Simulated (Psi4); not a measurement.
# OMP2/def2-SVPD (core potential, density fitting for correlation) run of CHAuO (Au(CO)H)

What is the vertical ionisation energy of CHAuO (Au(CO)H) at OMP2/def2-SVPD (core potential, density fitting for correlation)? 

The calculation is run with Psi4 1.11.

3 further runs of the same task are left out: 1 that didn't finish, 2 set aside as unsound or not needed.

## 1. The system as given

CHAuO has 4 atoms, charge 0, and is taken as a singlet. SMILES: `[H][Au]<-[C-]#[O+]`. Geometry: a GFN2-xTB relaxation, a rough one for these elements and not checked as a minimum.

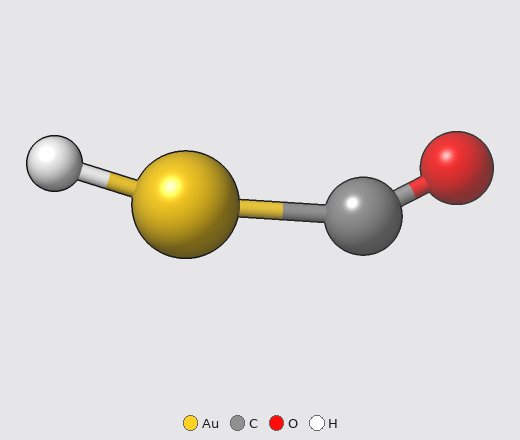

Viewed from a chosen angle; gold amber, carbon grey, oxygen red, hydrogen white.

## 2. A single-point energy at OMP2/def2-SVPD (core potential, density fitting for correlation)

The input, input.dat:

```
memory 1600 MB

molecule {
  Au    -0.36158020     0.35262289    -1.56193423
  C     -0.28209832     0.22504748     2.00626553
  O      0.57364526    -0.57901208     3.80373523
  H      0.07005215     0.00134171    -4.24804764
  units bohr
  symmetry c1
  no_reorient
  no_com
}

set globals {
  basis           def2-SVPD
  reference       rhf
  puream          true
  e_convergence   1e-09
  d_convergence   1e-08
  scf_type        pk
  num_frozen_docc 2
}

result, w = energy('omp2', return_wfn=True)
```

Command:

```bash
psi4 -i input.dat -o output.dat -n 1
```

output.dat:

```text
[...]
    !!!  WARNING: ECP capability is in beta. Please check occupations closely.  !!!
[...]
  Running in c1 symmetry.
[...]
  Nuclear repulsion =   90.657718375121803
[...]
  Multiplicity = 1
[...]
  Nalpha       = 17
  Nbeta        = 17
[...]
    Number of basis functions: 86
[...]
   @RHF iter   1:  -247.92986519531948   -6.84610e-01   3.80427e-03 ADIIS/DIIS
[...]
   @RHF iter  14:  -247.98480940549129   -3.04112e-12   5.03232e-09 DIIS
[...]
    Orbital Energies [Eh]
    ---------------------
    Doubly Occupied:
       1A    -20.709153     2A    -11.432463     3A     -4.768053
       4A     -2.815561     5A     -2.789885     6A     -2.789510
       7A     -1.542858     8A     -0.855357     9A     -0.759224
      10A     -0.689042    11A     -0.688528    12A     -0.534621
      13A     -0.519174    14A     -0.502536    15A     -0.502447
      16A     -0.488011    17A     -0.369453
[...]
  @RHF Final Energy:  -247.98480940549129
   => Energetics <=
    Nuclear Repulsion Energy =             90.6577183751218030
    One-Electron Energy =                -571.7733052660644262
    Two-Electron Energy =                 233.1307774854513184
    Total Energy =                       -247.9848094054912906
[...]
 Multipole Moments:
 ------------------------------------------------------------------------------------
     Multipole            Electronic (a.u.)      Nuclear  (a.u.)        Total (a.u.)
 ------------------------------------------------------------------------------------
 L = 1.  Multiply by 2.5417464519 to convert [e a0] to [Debye]
 Dipole X            :          3.6651272           -3.9033995           -0.2382723
 Dipole Y            :         -3.2180337            3.4193649            0.2013311
 Dipole Z            :         -7.5632759            8.5426770            0.9794011
 Magnitude           :                                                    1.0278786
[...]
	Warning: cc_lambda option is changed to TRUE
	For this residual convergence, default PCG convergence is:     1.00e-07
[...]
	DF-MP2 Total Energy (a.u.)         :  -248.71249545143587
[...]
	DF-MP2 Total Energy (a.u.)         :  -248.73151226490319
[...]
	DF-OMP2 Total Energy (a.u.)        :  -248.73151226489773
[...]
```

It took 30 s on 1 thread of Intel Xeon Platinum 8375C at 2.90GHz (Ice Lake), shared host; peak memory 0.3 GiB.

## 3. The doublet cation

The input, chauo.py:

```python
import psi4

psi4.set_memory(1600000000)
psi4.set_num_threads(1)
psi4.set_output_file('psi4.out', False)

m = psi4.geometry("""
1 2
Au    -0.191340     0.186600    -0.826540
C     -0.149280     0.119090     1.061670
O      0.303560    -0.306400     2.012850
H      0.037070     0.000710    -2.247970
symmetry c1
""")

psi4.set_options({
    'basis': 'def2-SVPD',
    'reference': 'uhf',
    'puream': True,
    'e_convergence': 1e-09,
    'd_convergence': 1e-08,
    'scf_type': 'pk',
    'num_frozen_docc': 2,
    'maxiter': 200,
})

E = psi4.energy('omp2')
print(f'omp2 energy: {E:.10f} Eh')
for k, v in sorted(psi4.core.scalar_variables().items()):
    print(f'{k:45s} {v:18.10f}')
```

Command:

```bash
python chauo.py
```

psi4.out:

```text
[...]
    !!!  WARNING: ECP capability is in beta. Please check occupations closely.  !!!
[...]
  Running in c1 symmetry.
[...]
  Nuclear repulsion =   90.657718296986118
[...]
  Multiplicity = 2
[...]
  Nalpha       = 17
  Nbeta        = 16
[...]
    Number of basis functions: 86
[...]
   @UHF iter   1:  -247.57485357932563   -3.30059e-01   4.29486e-03 DIIS/ADIIS
[...]
   @UHF iter  24:  -247.65559762973547   -5.42855e-12   8.51038e-09 DIIS
[...]
   @S^2 Observed:                7.620140479E-01
[...]
    Orbital Energies [Eh]
    ---------------------
    Alpha Occupied:
       1A    -20.920453     2A    -11.638320     3A     -5.074274
       4A     -3.128950     5A     -3.096247     6A     -3.096188
       7A     -1.741882     8A     -1.081904     9A     -0.992752
      10A     -0.899541    11A     -0.894865    12A     -0.824731
      13A     -0.812659    14A     -0.810521    15A     -0.810418
      16A     -0.777207    17A     -0.684291
    Alpha Virtual:
      18A     -0.171115    19A     -0.164868    20A     -0.094065
      21A     -0.049659    22A     -0.046127    23A     -0.016915
      24A      0.006094    25A      0.021120    26A      0.025045
[...]
  @UHF Final Energy:  -247.65559762973547
   => Energetics <=
    Nuclear Repulsion Energy =             90.6577182969861184
    One-Electron Energy =                -562.9559770624898647
    Two-Electron Energy =                 224.6426611357682930
    Total Energy =                       -247.6555976297354675
  UHF NO Occupations:
  HONO-2 :   15  A 1.9997098
  HONO-1 :   16  A 1.9949310
[...]
 Multipole Moments:
 ------------------------------------------------------------------------------------
     Multipole            Electronic (a.u.)      Nuclear  (a.u.)        Total (a.u.)
 ------------------------------------------------------------------------------------
 L = 1.  Multiply by 2.5417464519 to convert [e a0] to [Debye]
 Dipole X            :         -6.0509553            5.9306132           -0.1203421
 Dipole Y            :          6.1491435           -6.0440894            0.1050542
 Dipole Z            :        -42.4358886           42.6999408            0.2640523
 Magnitude           :                                                    0.3086133
[...]
	Warning: cc_lambda option is changed to TRUE
	For this residual convergence, default PCG convergence is:     1.00e-07
[...]
	DF-SCS-MP2 Total Energy (a.u.)     :  -248.28242626846952
	DF-SOS-MP2 Total Energy (a.u.)     :  -248.25731312539975
[...]
	DF-SCS-OMP2 Total Energy (a.u.)    :  -248.29574593963974
	DF-SOS-OMP2 Total Energy (a.u.)    :  -248.22037425991579
	DF-SCS(N)-OMP2 Total Energy (a.u.) :  -248.03528725372684
[...]
	DF-OMP2 Total Energy (a.u.)        :  -248.34931438654945
[...]
```

It took 99 s on 1 thread of Intel Xeon Platinum 8375C at 2.90GHz (Ice Lake), shared host; peak memory 0.32 GiB.

## 4. What came out

Level: OMP2/def2-SVPD (core potential, density fitting for correlation), 2 core orbitals frozen.

| quantity | value |
| --- | --- |
| singlet CHAuO: total energy | -248.73151 Eh |
| singlet CHAuO: HOMO energy (Hartree–Fock orbitals) | -10.05 eV |
| singlet CHAuO: LUMO energy (Hartree–Fock orbitals) | 1.21 eV |
| singlet CHAuO: HOMO–LUMO gap (Hartree–Fock orbitals) | 11.27 eV |
| singlet CHAuO: correlation energy (2 core orbitals frozen) | -746.7 mEh |
| doublet cation: total energy | -248.34931 Eh |
| doublet cation: HOMO energy (Hartree–Fock orbitals) (highest over α and β) | -18.62 eV |
| doublet cation: LUMO energy (Hartree–Fock orbitals) (lowest over α and β) | -8.02 eV |
| doublet cation: correlation energy (2 core orbitals frozen) | -693.7 mEh |
| doublet cation: ⟨S²⟩ of the reference determinant | 0.762 |
| vertical ionisation energy (to the doublet cation) | 10.400 eV |

In words: Removing an electron at fixed nuclei costs 10.40 eV (240 kcal/mol).
